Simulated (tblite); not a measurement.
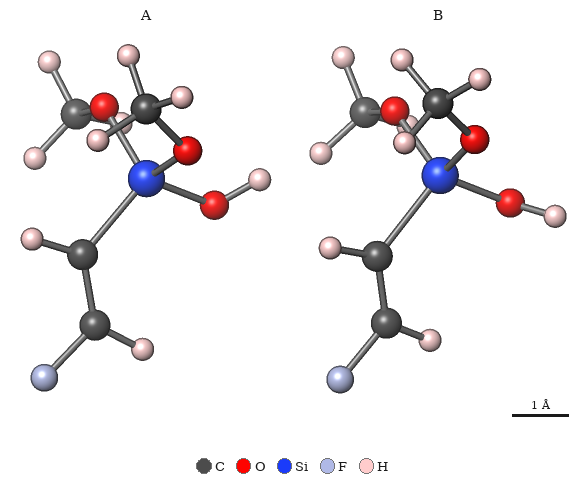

Two geometries of C$_{4}$H$_{9}$FO$_{3}$Si, drawn at one scale. One is the start of a relaxation, the other its converged end. A ball-and-stick model, seen from a free direction.

These are results of GFN2-xTB geometry optimisation, gas phase (tblite 0.8.0), not measurements. 

**Which geometry has the lower energy?**

Structure B is the relaxed one. After 123 geometry steps the energy has fallen by 5.99 kcal/mol. An H atom moves most after the best rigid fit: 0.77 Å. Largest moves by element: H 0.77 Å, O 0.23 Å, F 0.16 Å, C 0.15 Å, Si 0.07 Å. Some distances before and after: C–Si 1.827 → 1.891 Å, O–Si 1.665 → 1.620 Å, C–O 1.435 → 1.403 Å, O–Si 1.647 → 1.623 Å. Bond angles that change, for instance: Si–O–C 118.7° → 128.5°, Si–O–H 112.2° → 119.2°, Si–C–H 115.1° → 119.0°. Among other motions, groups turn about O–Si by about 55°. Cost: 1.6 s on 1 thread of Arm Neoverse N1 (shared host).
